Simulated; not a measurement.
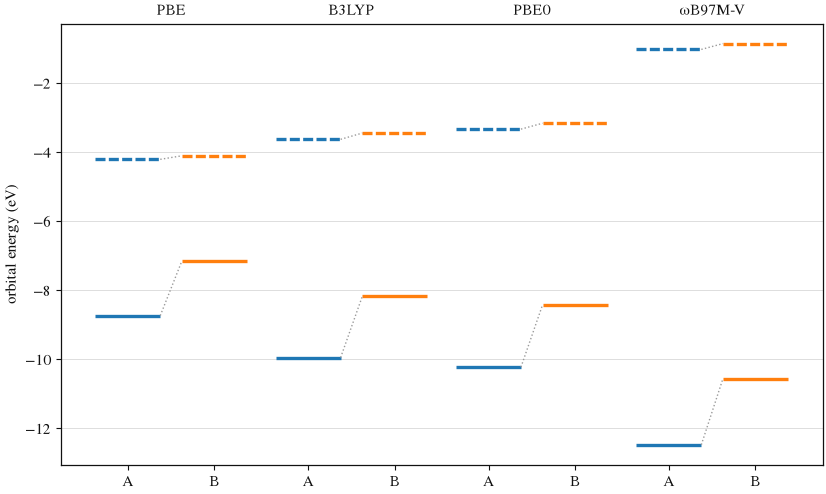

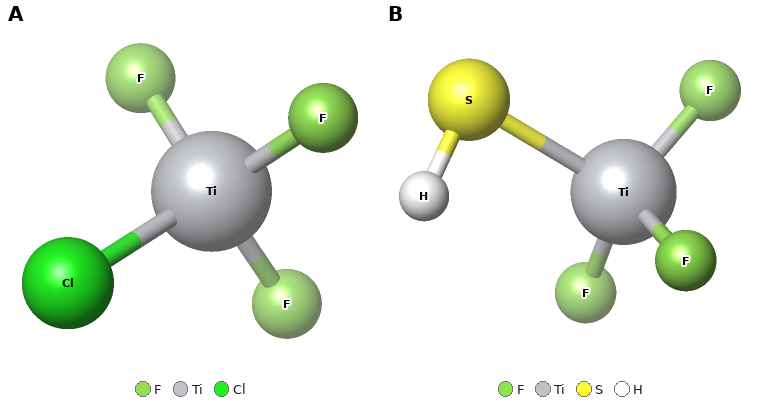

One change: A, TiClF₃ (SMILES [F][Ti]([F])([F])[Cl]), becomes B, TiHSF₃ (SMILES [F][Ti]([F])([F])[SH]). Cl on Ti is replaced by SH. HOMO (solid) and LUMO (dashed) computed in def2-TZVPP at PBE0-D4/def2-TZVP geometries, both minima by their frequencies, gas phase.

**What does the change do to HOMO and LUMO?**

PBE: the HOMO rises by 1.58 eV, the LUMO rises by 0.10 eV, and the separation goes from 4.53 to 3.04 eV. B3LYP: the HOMO rises by 1.77 eV, the LUMO rises by 0.18 eV, and the separation goes from 6.32 to 4.73 eV. PBE0: the HOMO rises by 1.81 eV, the LUMO rises by 0.17 eV, and the separation goes from 6.89 to 5.25 eV. ωB97M-V: the HOMO rises by 1.92 eV, the LUMO rises by 0.17 eV, and the separation goes from 11.45 to 9.70 eV.

**Do the functionals agree on the effect?**

They agree on the direction for both levels; the HOMO shift lies between 1.58 and 1.92 eV and the LUMO shift between 0.10 and 0.18 eV, while the separations themselves differ by up to 6.9 eV between functionals.
